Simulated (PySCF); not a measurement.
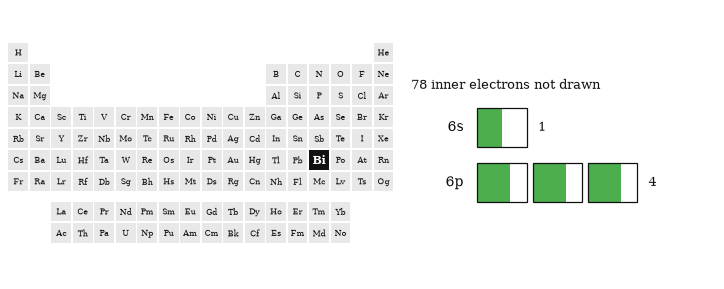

Left, the place of bismuth in the periodic table; right, the outer shells of the nominal configuration: a box for each of the 2l + 1 orbitals, shaded by the share of the shell that is filled, with the electron count at the right.

Atomic calculation, with input and output: Bi

- system: Bi, configuration 1s2 2s2 2p6 3s2 3p6 3d10 4s2 4p6 4d10 4f14 5s2 5p6 5d10 6s1 6p4, multiplicity 4.
- method: unrestricted PBE, x2c-TZVPPall plus 1 even-tempered diffuse shell per l, spin-free X2C-1e, Gaussian nucleus (PySCF)

### Key numbers

- outcome: converged
- total energy: −21535.0186 hartree
- ⟨S²⟩: 3.757
- ⟨L²⟩: 2.02
- SCF iterations: 7
- hardware: 1 CPU thread, shared host
- CPU time: 39 s (integrals apart)

### Notes

The driver held the occupations shell by shell, and empty s levels lie below the filled 6p. Radii and densities are those of the two-component orbitals, without the picture-change correction, so the innermost s shells come out slightly too small (about 1 % for 1s near Z = 40, more for heavier atoms). This is not the ground configuration of the species. To bear in mind: unstable response matrix: no polarizability.

### Input
```python
from pyscf import gto, scf, dft, mp, cc
import basis_set_exchange as bse
mol = gto.M(atom="Bi 0 0 0", charge=0, spin=3, symmetry="D2h",
            basis=gto.basis.parse(bse.get_basis("x2c-TZVPPall", elements=["Bi"], fmt="nwchem", augment_diffuse=1)),
            nucmod="G")
mf = dft.UKS(mol, xc="PBE").sfx2c1e()
mf.irrep_nelec = {'Ag': (12, 11), 'B1g': (3, 3), 'B2g': (3, 3), 'B3g': (3, 3), 'Au': (1, 1), 'B1u': (7, 6), 'B2u': (7, 7), 'B3u': (7, 6)}
mf.kernel()
```

The script is an equivalent of what the driver set up; the driver started from orbitals of its own, so the log can be shorter than this script's would be, and it computed the properties (radii, ⟨L²⟩, response) afterwards. It held the occupations shell by shell, which the script's counts by irreducible representation don't always enforce.

### Output (extracts)
```
damping factor = 0
level_shift factor = 0
DIIS = <class 'pyscf.scf.diis.CDIIS'>
diis_start_cycle = 1
diis_space = 10
diis_damp = 0
SCF conv_tol = 1e-09
SCF conv_tol_grad = None
number electrons alpha = 43  beta = 40
XC functionals = PBE
    J. P. Perdew, K. Burke, and M. Ernzerhof.,  Phys. Rev. Lett. 77, 3865 (1996)
    J. P. Perdew, K. Burke, and M. Ernzerhof.,  Phys. Rev. Lett. 78, 1396 (1997)
    J. P. Perdew, K. Burke, and M. Ernzerhof.,  Phys. Rev. Lett. 77, 3865 (1996)
    J. P. Perdew, K. Burke, and M. Ernzerhof.,  Phys. Rev. Lett. 78, 1396 (1997)
cycle= 1 E= -21535.0178409066  delta_E= -0.0358  |g|= 0.105  |ddm|= 0.576
cycle= 2 E= -21535.0183715093  delta_E= -0.000531  |g|= 0.0567  |ddm|= 0.098
cycle= 3 E= -21535.0186037832  delta_E= -0.000232  |g|= 0.0112  |ddm|= 0.0372
cycle= 4 E= -21535.0186277521  delta_E= -2.4e-05  |g|= 0.00164  |ddm|= 0.0141
cycle= 5 E= -21535.0186288217  delta_E= -1.07e-06  |g|= 0.000148  |ddm|= 0.0034
cycle= 6 E= -21535.0186288387  delta_E= -1.7e-08  |g|= 1.52e-05  |ddm|= 0.00043
cycle= 7 E= -21535.0186288389  delta_E= -1.86e-10  |g|= 6.93e-07  |ddm|= 4.07e-05
converged SCF energy = -21535.0186288389  <S^2> = 3.7568277  2S+1 = 4.0034124
```

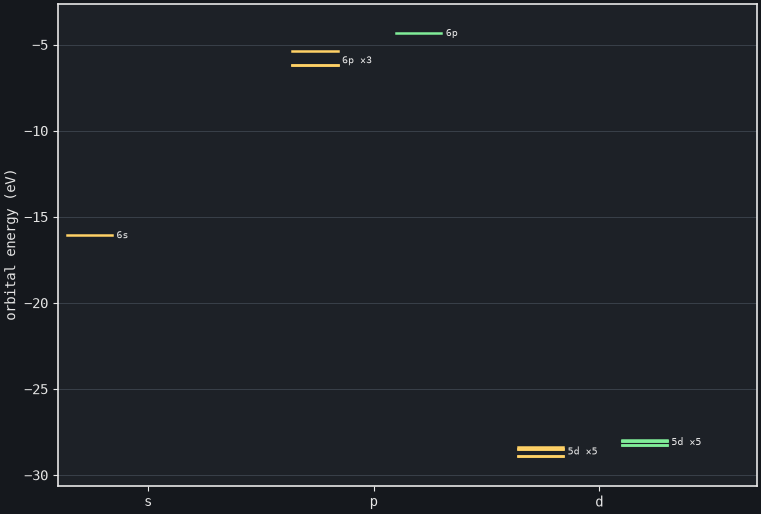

Orbital energies of the mean field, from the top down to −28.9 eV, by angular momentum, α spin at the left of each column and β at the right; ×n counts the orbitals under one label. Empty levels that the record names by l alone aren't drawn. The highest filled orbital is 6p β at −4.34 eV, the lowest empty one s β at −14.2 eV.

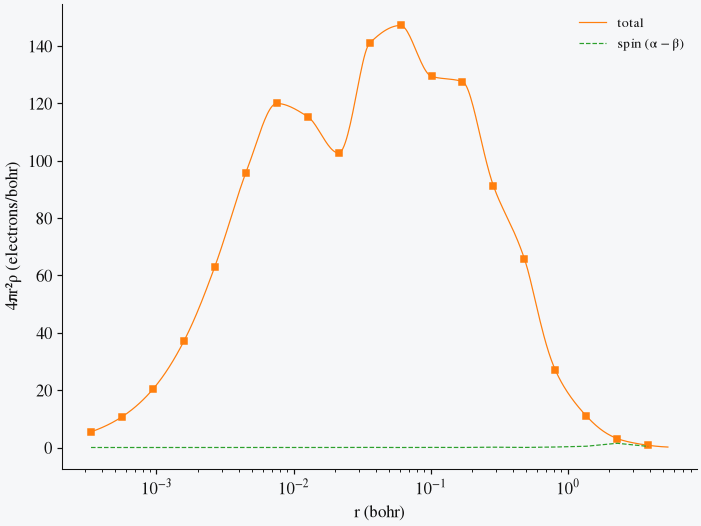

Spherically averaged radial density 4πr²ρ of the mean field and its spin part; markers are the stored points, which are sparse, and the line is a monotone interpolation between them. The largest stored value is 147 electrons/bohr at r = 0.060 bohr. Root-mean-square radii of the shells: 4f 0.481, 5s 0.881, 5p 1.00, 5d 1.33, 6s 2.29, 6p 3.15 bohr.
